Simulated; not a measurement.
# TaN (triplet): trial inputs and their diagnosis

1 input is run for TaN (triplet) as typed; the log has to tell whether the result can be used and what must change.

Computed with an electronic-structure code, Gaussian basis. Level: the settings change from run to run.

23 further runs of the same task are left out: 7 for a known fault of the program, 6 that didn't finish, 10 set aside as unsound or not needed. Runs told in other sessions of the task aren't counted.

## Step 1: The geometry

The geometry is a PBE0/def2-TZVP stationary point (not a proven minimum). No spin-orbit coupling is included. Elements past krypton take def2 core potentials.

2 atoms, charge 0, spin multiplicity 3.

Atoms are counted from 1 here; the program's logs count them from 0.

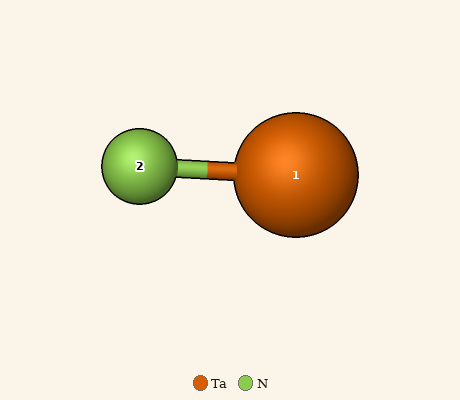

The structure; tantalum orange, nitrogen green; atoms are numbered from 1 in the order of the file.

Coordinates:

```
Ta    0.00000    0.00000    0.00000
N     0.00000    0.00000    1.68100
```

## Step 2: Input 1

in.yaml reads:

```yaml
crystal:
  periodic: [false, false, false]
  atoms:
    - {symbol: Ta, position_ang: [0.000000, 0.000000, 0.000000]}
    - {symbol: N, position_ang: [0.000000, 0.000000, 1.681000]}
basis:
  gaussian: {orbitals: def2-SVP}
magnetization: {spin_polarized: false, initial_magnetization: 2}
correlation: {method: caspt2, electrons: outside_noble_gas}
accuracy: high
output: {forces: true}
```

On the command line:

```console
$ dft run in.yaml --threads 1 --pin off --events-out ev --progress --plain --max-ram 2393MiB
```

Log:

```text
Error: YAML parse error: error: line 9 column 23: unknown variant `caspt2`, expected one of mp2, rpa, ccsd, ccsd_t, bccd, bccd_t, ccsdt, ccsdt_q, ccsdt_q_b, ccsdtq, fci, sc_nevpt2, fic_nevpt4_sd, fic_mrcisd_q, fic_mrcisd_q_relaxed
  --> <input>:9:23
   |
 7 |   gaussian: {orbitals: def2-SVP}
 8 | magnetization: {spin_polarized: false, initial_magnetization: 2}
 9 | correlation: {method: caspt2, electrons: outside_noble_gas}
   |                       ^ unknown variant `caspt2`, expected one of mp2, rpa, ccsd, ccsd_t, bccd, bccd_t, ccsdt, ccsdt_q, ccsdt_q_b, ccsdtq, fci, sc_nevpt2, fic_nevpt4_sd, fic_mrcisd_q, fic_mrcisd_q_relaxed
10 | accuracy: high
11 | output: {forces: true}
   |
```

It took 0.03 s on 1 thread of Arm Neoverse V1, shared host.

What is wrong: The run was refused. The method's name isn't one that the program knows. To mend it, name one from the list in the message.

## Step 3: Summary

```tsv
input	level	ended	cause	time
1	'caspt2'/def2-SVP	refused	the method's name isn't one that the program knows	0.03 s
```

1 refused.
